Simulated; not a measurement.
# Band structure of honeycomb ZnO monolayer in an electric field

Honeycomb ZnO monolayer; a = 3.272 Å in the plane. A PBE calculation by the program (a plane-wave cutoff of 420 eV and 18 × 18 × 1 k-points). The field stands at right angles to the layer. Each panel has its zero at its own valence-band top.

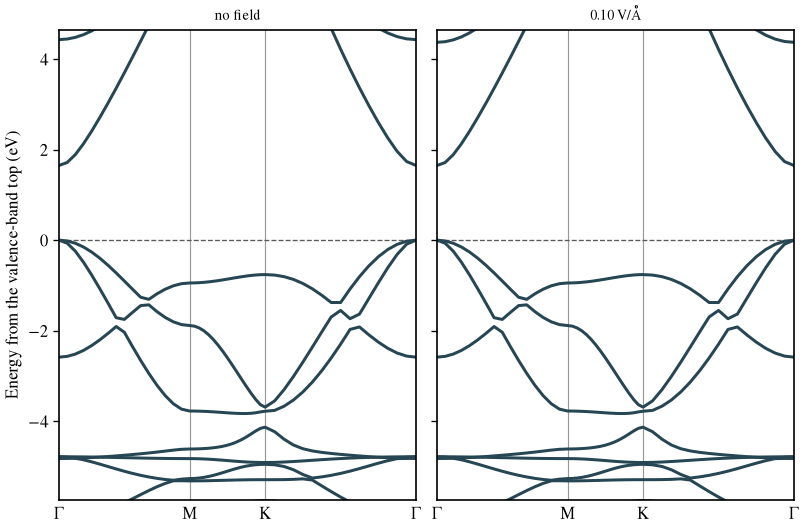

```
   field  gap on the path (eV)  smallest vertical gap (eV)  valence top  conduction bottom
no field                  1.65                        1.65            Γ                  Γ
0.10 V/Å                  1.65                        1.65            Γ                  Γ
```

The gap on this path changes by less than 0.01 eV. Gaps from PBE tend to fall short of measured ones, often by a third or more.

Measured cost of the runs behind these results (PBE-D3(BJ), ZnO, 2 atoms, k-mesh 18×18×1, cutoff 420 eV), all on 2 threads of Intel Xeon Platinum 8559C (Emerald Rapids), shared host:

| run | wall time |
| --- | --- |
| SCF, bands and DOS | 4.6 s |
| SCF and bands | 4.5 s |
